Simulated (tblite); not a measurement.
Geometry relaxation, with input and output: C$_{3}$H$_{8}$O$_{3}$Si (part 1 of 4)

C$_{3}$H$_{8}$O$_{3}$Si, SMILES O[Si](O)(O)C1CC1, computed with GFN2-xTB geometry optimisation, gas phase (tblite 0.8.0).

It belongs to a series of runs on one base structure; here: H on Si replaced by OH.

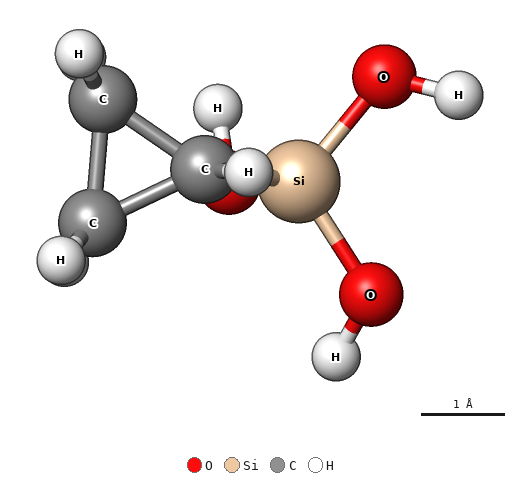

**Figure 1.** The input geometry (ball-and-stick view, seen at a tilt).

### Key numbers

```tsv
quantity	value
outcome	converged
total energy	−667.8237 eV
hardware	1 CPU thread, shared host
peak memory	0.18 GiB
```

### Input
```
{"job": {"kind": "relax", "xc": "GFN2-xTB", "basis": "xTB"}, "charge": 0, "multiplicity": 1}
O     -2.331800    -0.264200     0.711900
Si    -1.090000    -0.255500    -0.365300
O     -1.663700     0.283700    -1.792000
O     -0.641600    -1.825500    -0.590300
C      0.339200     0.786300     0.255300
C      1.736400     0.469600    -0.208100
C      1.336200     0.212700     1.215600
H     -3.072400     0.310300     0.445300
H     -1.230000    -0.109200    -2.564800
H     -0.776300    -2.388100     0.207300
H      0.075100     1.830400     0.364900
H      2.409200     1.297600    -0.395000
H      1.921300    -0.389300    -0.829900
H      1.254400    -0.825000     1.534200
H      1.729500     0.874100     1.989100
```

The first line tells a small driver script what to run in tblite; the rest is the geometry in Å.

Launch command:
```bash
OMP_NUM_THREADS=1 python <driver script> task.json out
```

### The program's output
```
step      E/eV     max force
  0    -667.71477    1.335
  1    -667.77483    0.456
  2    -667.78636    0.259
  3    -667.79349    0.203
  4    -667.79844    0.222
  5    -667.80447    0.181
  6    -667.80742    0.131
  7    -667.80930    0.134
  8    -667.81051    0.086
  9    -667.81135    0.059
 10    -667.81191    0.047
 11    -667.81237    0.064
 12    -667.81283    0.062
 13    -667.81331    0.053
 14    -667.81385    0.064
 15    -667.81461    0.103
 16    -667.81571    0.117
 17    -667.81703    0.124
 18    -667.81818    0.083
 19    -667.81896    0.068
 20    -667.81948    0.087
 21    -667.81998    0.069
 22    -667.82044    0.065
 23    -667.82082    0.043
 24    -667.82113    0.079
 25    -667.82143    0.065
 26    -667.82180    0.039
 27    -667.82209    0.043
 28    -667.82232    0.039
 29    -667.82246    0.034
 30    -667.82256    0.029
 31    -667.82264    0.028
 32    -667.82273    0.032
 33    -667.82284    0.030
 34    -667.82294    0.025
 35    -667.82302    0.018
 36    -667.82308    0.017
 37    -667.82312    0.015
 38    -667.82316    0.017
 39    -667.82321    0.024
 40    -667.82327    0.021
 41    -667.82332    0.018
 42    -667.82335    0.014
 43    -667.82336    0.011
 44    -667.82338    0.013
 45    -667.82342    0.017
 46    -667.82345    0.018
 47    -667.82347    0.014
 48    -667.82349    0.013
 49    -667.82352    0.017
 50    -667.82355    0.017
 51    -667.82358    0.014
 52    -667.82360    0.014
 53    -667.82362    0.014
 54    -667.82364    0.015
 55    -667.82367    0.015
 56    -667.82368    0.009
```

### Trajectory as extended XYZ (Å, eV, eV/Å), 53 of the 57 frames kept, from step=0 to step=56
```
15
Properties=species:S:1:pos:R:3:forces:R:3 step=0 energy=-667.71477
O    -2.3318   -0.2642    0.7119   -0.5050   0.7280  -0.6160
Si   -1.0900   -0.2555   -0.3653   -0.2870  -0.7010   0.1740
O    -1.6637    0.2837   -1.7920    0.3970  -0.3330  -0.6080
O    -0.6416   -1.8255   -0.5903   -0.2670  -0.3590   1.2570
C     0.3392    0.7863    0.2553   -0.1750  -0.3390  -0.2630
C     1.7364    0.4696   -0.2081    0.1310   0.3020   0.5030
C     1.3362    0.2127    1.2156    0.3470   0.1440   0.1830
H    -3.0724    0.3103    0.4453    0.6050  -0.5510   0.4190
H    -1.2300   -0.1092   -2.5648   -0.3790   0.3890   0.4450
H    -0.7763   -2.3881    0.2073    0.2540   0.6480  -1.1390
H     0.0751    1.8304    0.3649    0.2930   0.0720   0.1130
H     2.4092    1.2976   -0.3950   -0.0580  -0.0680  -0.0390
H     1.9213   -0.3893   -0.8299   -0.1440  -0.0190  -0.1230
H     1.2544   -0.8250    1.5342   -0.1190   0.3270  -0.0790
H     1.7295    0.8741    1.9891   -0.0940  -0.2410  -0.2270
15
Properties=species:S:1:pos:R:3:forces:R:3 step=1 energy=-667.77483
O    -2.3390   -0.2538    0.7031    0.3170  -0.0080  -0.2080
Si   -1.0941   -0.2655   -0.3629   -0.2610  -0.3670  -0.0710
O    -1.6581    0.2789   -1.8007    0.0400  -0.0590   0.3510
O    -0.6454   -1.8306   -0.5723   -0.0360   0.4010  -0.0370
C     0.3367    0.7815    0.2515   -0.0820  -0.1550  -0.0850
C     1.7382    0.4739   -0.2010    0.0990  -0.0670   0.1780
C     1.3411    0.2148    1.2182    0.0850   0.0390  -0.0480
H    -3.0637    0.3024    0.4513   -0.2800   0.1560   0.0830
H    -1.2354   -0.1036   -2.5585    0.0530   0.0070  -0.3050
H    -0.7726   -2.3789    0.1911    0.0430  -0.2560   0.1280
H     0.0793    1.8315    0.3665    0.2600  -0.0790   0.0770
H     2.4083    1.2967   -0.3955    0.0060   0.0500  -0.0430
H     1.9193   -0.3896   -0.8317   -0.1470   0.1640   0.0370
H     1.2527   -0.8203    1.5330   -0.0880   0.2260  -0.0420
H     1.7282    0.8706    1.9859   -0.0100  -0.0520  -0.0160
15
Properties=species:S:1:pos:R:3:forces:R:3 step=2 energy=-667.78636
O    -2.3356   -0.2526    0.6991    0.0230   0.0620  -0.0920
Si   -1.0982   -0.2719   -0.3635   -0.0580  -0.0620  -0.0520
O    -1.6568    0.2775   -1.7970    0.0730  -0.1080   0.0700
O    -0.6464   -1.8258   -0.5705    0.0160   0.0620   0.0070
C     0.3353    0.7787    0.2499   -0.0410  -0.1220  -0.0420
C     1.7398    0.4735   -0.1976    0.0760  -0.0330   0.0600
C     1.3430    0.2156    1.2179   -0.0020   0.0350  -0.0520
H    -3.0664    0.3035    0.4532   -0.1530   0.0720   0.1160
H    -1.2354   -0.1028   -2.5618   -0.0310   0.0890  -0.1350
H    -0.7716   -2.3812    0.1907    0.0600  -0.1970   0.0470
H     0.0834    1.8305    0.3678    0.2280  -0.1080   0.0580
H     2.4083    1.2972   -0.3962   -0.0030   0.0440  -0.0320
H     1.9170   -0.3873   -0.8314   -0.1180   0.1290   0.0310
H     1.2513   -0.8166    1.5323   -0.0770   0.1350  -0.0140
H     1.7279    0.8695    1.9853    0.0080   0.0010   0.0320
15
Properties=species:S:1:pos:R:3:forces:R:3 step=3 energy=-667.79349
O    -2.3345   -0.2495    0.6945   -0.1310   0.0630   0.0180
Si   -1.1016   -0.2767   -0.3648    0.0800   0.1200  -0.0060
O    -1.6539    0.2738   -1.7948    0.0170  -0.0670  -0.0850
O    -0.6467   -1.8230   -0.5679    0.0530  -0.1910   0.0390
C     0.3335    0.7742    0.2478    0.0500  -0.0370   0.0020
C     1.7425    0.4730   -0.1942    0.0150   0.0440  -0.0370
C     1.3440    0.2169    1.2167   -0.0470   0.0380   0.0100
H    -3.0703    0.3050    0.4574   -0.1040   0.0540   0.1090
H    -1.2367   -0.0998   -2.5657   -0.0330   0.0940  -0.0990
H    -0.7693   -2.3860    0.1901    0.0700  -0.1390  -0.0130
H     0.0910    1.8276    0.3699    0.1690  -0.1070   0.0340
H     2.4081    1.2984   -0.3973   -0.0150   0.0360  -0.0210
H     1.9130   -0.3834   -0.8307   -0.0650   0.0380  -0.0120
H     1.2487   -0.8114    1.5316   -0.0620   0.0210   0.0180
H     1.7278    0.8688    1.9855    0.0030   0.0330   0.0430
15
Properties=species:S:1:pos:R:3:forces:R:3 step=4 energy=-667.79844
O    -2.3355   -0.2465    0.6915   -0.1800   0.0650   0.0530
Si   -1.1027   -0.2784   -0.3657    0.1210   0.1090   0.0320
O    -1.6519    0.2704   -1.7943   -0.0150  -0.0380  -0.1780
O    -0.6461   -1.8242   -0.5653    0.0520  -0.2130   0.0320
C     0.3333    0.7705    0.2464    0.0940   0.0290   0.0280
C     1.7445    0.4736   -0.1923   -0.0250   0.0600  -0.0810
C     1.3441    0.2186    1.2163   -0.0430   0.0150   0.0500
H    -3.0753    0.3072    0.4621   -0.0590   0.0370   0.0970
H    -1.2379   -0.0962   -2.5708   -0.0310   0.0930  -0.0640
H    -0.7665   -2.3919    0.1895    0.0660  -0.1180  -0.0140
H     0.0993    1.8237    0.3719    0.1030  -0.0550   0.0190
H     2.4077    1.2999   -0.3984   -0.0130   0.0400  -0.0150
H     1.9091   -0.3801   -0.8306   -0.0190  -0.0240  -0.0400
H     1.2457   -0.8075    1.5314   -0.0450  -0.0490   0.0360
H     1.7278    0.8688    1.9863   -0.0060   0.0510   0.0440
15
Properties=species:S:1:pos:R:3:forces:R:3 step=5 energy=-667.80447
O    -2.3396   -0.2412    0.6881   -0.1260   0.0360   0.0470
Si   -1.1026   -0.2802   -0.3662    0.0700   0.0460   0.0380
O    -1.6497    0.2650   -1.7966   -0.0500  -0.0040  -0.1450
O    -0.6443   -1.8283   -0.5617    0.0240  -0.1700   0.0580
C     0.3350    0.7662    0.2450    0.0840   0.0850   0.0450
C     1.7467    0.4753   -0.1912   -0.0460   0.0380  -0.0890
C     1.3438    0.2210    1.2169    0.0050  -0.0270   0.0670
H    -3.0838    0.3114    0.4707   -0.0200   0.0350   0.0610
H    -1.2399   -0.0896   -2.5797    0.0020   0.0620  -0.0660
H    -0.7613   -2.4031    0.1892    0.0610  -0.0650  -0.0370
H     0.1129    1.8176    0.3752    0.0000   0.0620   0.0040
H     2.4070    1.3030   -0.4004   -0.0110   0.0370  -0.0080
H     1.9034   -0.3760   -0.8313    0.0410  -0.0820  -0.0640
H     1.2407   -0.8029    1.5319   -0.0140  -0.1120   0.0540
H     1.7275    0.8698    1.9883   -0.0200   0.0600   0.0350
15
Properties=species:S:1:pos:R:3:forces:R:3 step=6 energy=-667.80742
O    -2.3431   -0.2381    0.6869   -0.0530   0.0180   0.0120
Si   -1.1018   -0.2808   -0.3661    0.0070  -0.0210   0.0160
O    -1.6495    0.2620   -1.7994   -0.0340  -0.0160  -0.0850
O    -0.6430   -1.8327   -0.5591   -0.0010  -0.0380   0.0300
C     0.3372    0.7653    0.2450    0.0280   0.0780   0.0400
C     1.7472    0.4766   -0.1920   -0.0300  -0.0040  -0.0510
C     1.3438    0.2218    1.2182    0.0400  -0.0460   0.0360
H    -3.0893    0.3147    0.4762    0.0050   0.0330   0.0390
H    -1.2407   -0.0851   -2.5863    0.0110   0.0510  -0.0440
H    -0.7575   -2.4107    0.1888    0.0480  -0.0660  -0.0020
H     0.1202    1.8156    0.3771   -0.0490   0.1220  -0.0010
H     2.4064    1.3054   -0.4016   -0.0130   0.0210  -0.0050
H     1.9009   -0.3751   -0.8327    0.0600  -0.0750  -0.0540
H     1.2377   -0.8023    1.5331    0.0070  -0.1000   0.0510
H     1.7269    0.8714    1.9899   -0.0260   0.0440   0.0180
15
Properties=species:S:1:pos:R:3:forces:R:3 step=8 energy=-667.81051
O    -2.3477   -0.2348    0.6858    0.0370  -0.0080  -0.0340
Si   -1.1016   -0.2820   -0.3659   -0.0450  -0.0300  -0.0160
O    -1.6507    0.2580   -1.8042   -0.0010  -0.0450   0.0320
O    -0.6421   -1.8375   -0.5553   -0.0240   0.0750   0.0160
C     0.3394    0.7678    0.2470   -0.0490   0.0140   0.0130
C     1.7468    0.4767   -0.1945    0.0020  -0.0440   0.0260
C     1.3459    0.2202    1.2202    0.0230  -0.0240  -0.0300
H    -3.0944    0.3199    0.4831    0.0210   0.0360   0.0130
H    -1.2404   -0.0784   -2.5951    0.0230   0.0380  -0.0190
H    -0.7515   -2.4213    0.1886    0.0350  -0.0400   0.0120
H     0.1245    1.8198    0.3789   -0.0480   0.0710  -0.0030
H     2.4050    1.3082   -0.4030   -0.0240  -0.0270  -0.0010
H     1.9016   -0.3772   -0.8362    0.0410   0.0000  -0.0030
H     1.2356   -0.8058    1.5366    0.0290   0.0000   0.0180
H     1.7251    0.8746    1.9921   -0.0200  -0.0170  -0.0230
15
Properties=species:S:1:pos:R:3:forces:R:3 step=9 energy=-667.81135
O    -2.3485   -0.2341    0.6850    0.0310  -0.0130  -0.0270
Si   -1.1024   -0.2827   -0.3662   -0.0240   0.0030  -0.0110
O    -1.6513    0.2557   -1.8054   -0.0010  -0.0430   0.0400
O    -0.6424   -1.8377   -0.5535   -0.0190   0.0490   0.0210
C     0.3390    0.7692    0.2481   -0.0440  -0.0090  -0.0020
C     1.7464    0.4758   -0.1949   -0.0040  -0.0300   0.0290
C     1.3471    0.2190    1.2202   -0.0140  -0.0030  -0.0310
H    -3.0949    0.3222    0.4854    0.0250   0.0360   0.0090
H    -1.2397   -0.0755   -2.5978    0.0260   0.0340  -0.0100
H    -0.7488   -2.4250    0.1885    0.0330  -0.0140  -0.0010
H     0.1240    1.8233    0.3792   -0.0290   0.0060  -0.0050
H     2.4040    1.3082   -0.4034   -0.0230  -0.0380   0.0020
H     1.9032   -0.3782   -0.8375    0.0230   0.0230   0.0140
H     1.2359   -0.8074    1.5383    0.0300   0.0320   0.0030
H     1.7241    0.8752    1.9922   -0.0110  -0.0330  -0.0320
15
Properties=species:S:1:pos:R:3:forces:R:3 step=10 energy=-667.81191
O    -2.3487   -0.2338    0.6839    0.0010  -0.0080  -0.0090
Si   -1.1033   -0.2831   -0.3664    0.0070   0.0200   0.0030
O    -1.6517    0.2535   -1.8056   -0.0060  -0.0350   0.0090
O    -0.6430   -1.8372   -0.5518   -0.0070   0.0230   0.0080
C     0.3380    0.7701    0.2487   -0.0230  -0.0190  -0.0120
C     1.7461    0.4747   -0.1947   -0.0160  -0.0080   0.0140
C     1.3475    0.2181    1.2197   -0.0420   0.0110  -0.0170
H    -3.0947    0.3243    0.4871    0.0320   0.0320   0.0080
H    -1.2388   -0.0729   -2.5997    0.0230   0.0350   0.0090
H    -0.7463   -2.4276    0.1883    0.0290  -0.0030   0.0030
H     0.1231    1.8256    0.3793   -0.0140  -0.0400  -0.0070
H     2.4029    1.3076   -0.4036   -0.0170  -0.0350   0.0040
H     1.9047   -0.3785   -0.8381    0.0080   0.0240   0.0190
H     1.2367   -0.8079    1.5394    0.0240   0.0350  -0.0050
H     1.7231    0.8750    1.9916   -0.0010  -0.0310  -0.0280
15
Properties=species:S:1:pos:R:3:forces:R:3 step=11 energy=-667.81237
O    -2.3489   -0.2336    0.6829   -0.0200  -0.0070   0.0090
Si   -1.1039   -0.2831   -0.3665    0.0200   0.0250   0.0110
O    -1.6521    0.2509   -1.8058   -0.0170  -0.0200  -0.0100
O    -0.6436   -1.8363   -0.5502    0.0060  -0.0170   0.0050
C     0.3368    0.7704    0.2490   -0.0020  -0.0200  -0.0190
C     1.7455    0.4737   -0.1943   -0.0250   0.0110  -0.0070
C     1.3471    0.2177    1.2191   -0.0530   0.0160   0.0030
H    -3.0939    0.3267    0.4887    0.0320   0.0330   0.0070
H    -1.2376   -0.0700   -2.6011    0.0270   0.0320   0.0130
H    -0.7437   -2.4298    0.1881    0.0270   0.0140  -0.0030
H     0.1223    1.8267    0.3792   -0.0060  -0.0630  -0.0080
H     2.4016    1.3064   -0.4037   -0.0070  -0.0190   0.0050
H     1.9061   -0.3784   -0.8383   -0.0040   0.0110   0.0160
H     1.2377   -0.8076    1.5403    0.0130   0.0190  -0.0080
H     1.7224    0.8743    1.9906    0.0080  -0.0150  -0.0150
15
Properties=species:S:1:pos:R:3:forces:R:3 step=12 energy=-667.81283
O    -2.3494   -0.2336    0.6820   -0.0340  -0.0040   0.0220
Si   -1.1042   -0.2829   -0.3664    0.0170   0.0070   0.0130
O    -1.6530    0.2480   -1.8059   -0.0250  -0.0050  -0.0290
O    -0.6441   -1.8357   -0.5485    0.0170  -0.0340  -0.0080
C     0.3355    0.7702    0.2489    0.0120  -0.0190  -0.0220
C     1.7444    0.4729   -0.1940   -0.0250   0.0230  -0.0220
C     1.3457    0.2175    1.2185   -0.0440   0.0150   0.0170
H    -3.0926    0.3299    0.4905    0.0320   0.0330   0.0060
H    -1.2358   -0.0665   -2.6025    0.0280   0.0290   0.0200
H    -0.7406   -2.4318    0.1879    0.0230   0.0210   0.0030
H     0.1214    1.8265    0.3791   -0.0040  -0.0610  -0.0080
H     2.4003    1.3050   -0.4037    0.0050   0.0030   0.0050
H     1.9072   -0.3780   -0.8381   -0.0140  -0.0090   0.0080
H     1.2389   -0.8069    1.5410   -0.0010  -0.0050  -0.0080
H     1.7218    0.8734    1.9894    0.0140   0.0070   0.0020
15
Properties=species:S:1:pos:R:3:forces:R:3 step=13 energy=-667.81331
O    -2.3503   -0.2337    0.6813   -0.0300  -0.0050   0.0240
Si   -1.1045   -0.2828   -0.3662   -0.0060  -0.0210   0.0030
O    -1.6543    0.2448   -1.8064   -0.0300   0.0070  -0.0250
O    -0.6443   -1.8353   -0.5470    0.0240  -0.0440  -0.0160
C     0.3343    0.7696    0.2483    0.0120  -0.0160  -0.0210
C     1.7429    0.4724   -0.1940   -0.0140   0.0230  -0.0270
C     1.3435    0.2176    1.2181   -0.0160   0.0060   0.0220
H    -3.0907    0.3340    0.4926    0.0260   0.0350   0.0050
H    -1.2333   -0.0622   -2.6037    0.0330   0.0230   0.0210
H    -0.7367   -2.4338    0.1880    0.0190   0.0290   0.0070
H     0.1203    1.8253    0.3788   -0.0070  -0.0400  -0.0080
H     2.3990    1.3036   -0.4037    0.0150   0.0250   0.0050
H     1.9082   -0.3777   -0.8378   -0.0230  -0.0260   0.0010
H     1.2402   -0.8063    1.5416   -0.0160  -0.0260  -0.0080
H     1.7214    0.8725    1.9882    0.0140   0.0270   0.0160
15
Properties=species:S:1:pos:R:3:forces:R:3 step=14 energy=-667.81385
O    -2.3517   -0.2341    0.6809   -0.0190  -0.0050   0.0170
Si   -1.1051   -0.2831   -0.3660   -0.0340  -0.0530  -0.0120
O    -1.6565    0.2411   -1.8072   -0.0270   0.0120  -0.0130
O    -0.6440   -1.8356   -0.5457    0.0260  -0.0330  -0.0290
C     0.3330    0.7686    0.2472    0.0040  -0.0160  -0.0140
C     1.7409    0.4721   -0.1945    0.0070   0.0130  -0.0180
C     1.3408    0.2178    1.2180    0.0230  -0.0050   0.0160
H    -3.0881    0.3396    0.4950    0.0220   0.0360   0.0040
H    -1.2297   -0.0568   -2.6048    0.0340   0.0190   0.0240
H    -0.7319   -2.4355    0.1884    0.0140   0.0290   0.0190
H     0.1189    1.8233    0.3783   -0.0140  -0.0070  -0.0080
H     2.3977    1.3024   -0.4035    0.0190   0.0410   0.0030
H     1.9088   -0.3779   -0.8374   -0.0310  -0.0350  -0.0030
H     1.2413   -0.8061    1.5421   -0.0300  -0.0350  -0.0090
H     1.7212    0.8720    1.9871    0.0060   0.0400   0.0230
15
Properties=species:S:1:pos:R:3:forces:R:3 step=15 energy=-667.81461
O    -2.3539   -0.2347    0.6808    0.0000  -0.0070   0.0010
Si   -1.1067   -0.2846   -0.3661   -0.0600  -0.0780  -0.0290
O    -1.6601    0.2363   -1.8084   -0.0190   0.0130   0.0080
O    -0.6432   -1.8366   -0.5445    0.0220  -0.0210  -0.0370
C     0.3311    0.7669    0.2456   -0.0090  -0.0160   0.0010
C     1.7384    0.4719   -0.1954    0.0350  -0.0060   0.0010
C     1.3374    0.2179    1.2181    0.0680  -0.0170  -0.0010
H    -3.0840    0.3481    0.4984    0.0160   0.0350   0.0060
H    -1.2239   -0.0489   -2.6056    0.0330   0.0160   0.0280
H    -0.7250   -2.4373    0.1893    0.0100   0.0280   0.0280
H     0.1165    1.8203    0.3774   -0.0210   0.0290  -0.0080
H     2.3964    1.3016   -0.4032    0.0150   0.0470   0.0000
H     1.9091   -0.3788   -0.8368   -0.0380  -0.0340  -0.0050
H     1.2423   -0.8063    1.5426   -0.0410  -0.0310  -0.0120
H     1.7210    0.8721    1.9859   -0.0090   0.0430   0.0200
15
Properties=species:S:1:pos:R:3:forces:R:3 step=16 energy=-667.81571
O    -2.3574   -0.2360    0.6807    0.0140  -0.0050  -0.0250
Si   -1.1099   -0.2881   -0.3666   -0.0660  -0.0870  -0.0410
O    -1.6658    0.2294   -1.8101    0.0010   0.0050   0.0230
O    -0.6415   -1.8387   -0.5436    0.0100  -0.0080  -0.0440
C     0.3282    0.7639    0.2431   -0.0190  -0.0140   0.0220
C     1.7353    0.4715   -0.1968    0.0610  -0.0280   0.0260
C     1.3337    0.2178    1.2181    0.1060  -0.0270  -0.0250
H    -3.0772    0.3613    0.5034    0.0150   0.0250   0.0110
H    -1.2145   -0.0368   -2.6059    0.0210   0.0170   0.0420
H    -0.7144   -2.4389    0.1911    0.0060   0.0230   0.0370
H     0.1124    1.8162    0.3758   -0.0260   0.0580  -0.0100
H     2.3945    1.3011   -0.4027    0.0010   0.0400  -0.0050
H     1.9088   -0.3807   -0.8359   -0.0410  -0.0210  -0.0040
H     1.2430   -0.8073    1.5431   -0.0490  -0.0110  -0.0160
H     1.7205    0.8730    1.9844   -0.0340   0.0330   0.0080
15
Properties=species:S:1:pos:R:3:forces:R:3 step=17 energy=-667.81703
O    -2.3617   -0.2377    0.6803    0.0170  -0.0010  -0.0520
Si   -1.1149   -0.2937   -0.3679   -0.0370  -0.0620  -0.0380
O    -1.6729    0.2213   -1.8121    0.0270  -0.0050   0.0310
O    -0.6392   -1.8418   -0.5435   -0.0090  -0.0090  -0.0360
C     0.3245    0.7600    0.2404   -0.0170  -0.0080   0.0420
C     1.7324    0.4708   -0.1981    0.0700  -0.0420   0.0430
C     1.3308    0.2173    1.2178    0.1130  -0.0280  -0.0430
H    -3.0680    0.3779    0.5096    0.0180   0.0080   0.0200
H    -1.2026   -0.0217   -2.6048    0.0030   0.0190   0.0540
H    -0.7016   -2.4398    0.1941    0.0040   0.0210   0.0350
H     0.1065    1.8118    0.3735   -0.0250   0.0620  -0.0130
H     2.3924    1.3012   -0.4021   -0.0200   0.0190  -0.0130
H     1.9075   -0.3836   -0.8347   -0.0370   0.0000  -0.0030
H     1.2430   -0.8087    1.5431   -0.0470   0.0160  -0.0180
H     1.7193    0.8746    1.9826   -0.0590   0.0120  -0.0090
```

The GFN2-xTB geometry optimisation behind this (15 atoms in its input) took 0.5 s (wall time) on one thread of Arm Neoverse N1. The machine was shared with other jobs.
